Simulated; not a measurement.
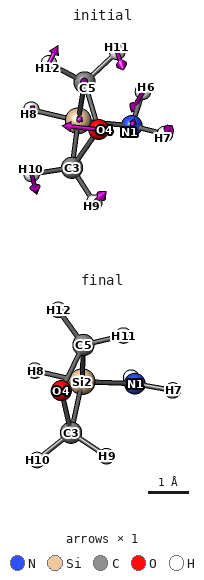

The structure of C₂H₇NOSi before (top) and after (bottom) a relaxation, at one scale. The purple arrows give the displacements, at their true length.

Style: ball-and-stick. Shown from a free direction.

The run was meant to prepare an end point of a later path (inversion) calculation, from a guessed geometry; whether the relaxed structure still is that end point isn't judged here.

Method: RKS PBE0-D4/def2-SVP. (no spin polarisation; force threshold 0.015 eV/Å; at most 40 steps)

Summarise the run.

Answer. The largest move after the best rigid fit is that of O4, 0.95 Å. Largest moves by element: O 0.95 Å, H 0.84 Å, N 0.21 Å, C 0.21 Å, Si 0.18 Å. Near-neighbour distances that change, for instance: C3–O4 1.516 → 1.432 Å, N1–Si2 1.631 → 1.715 Å, C3–H9 1.047 → 1.109 Å, Si2–C3 1.850 → 1.905 Å. Bond angles that change, for instance: Si2–N1–H7 110.9° → 124.3°, H6–N1–H7 102.6° → 112.8°, C3–O4–C5 94.3° → 104.1°. Over 12 accepted moves (13 points after the start) the energy falls by 17.3 kcal/mol. Largest force component: 4 eV/Å at the start, 0.003 eV/Å at the end. The line search rejected the trial step at point 3 of the run, counted from 0. The run took 35 s on 2 threads of AMD EPYC 7B13 (Zen 3) (shared host), peak memory 0.27 GiB.
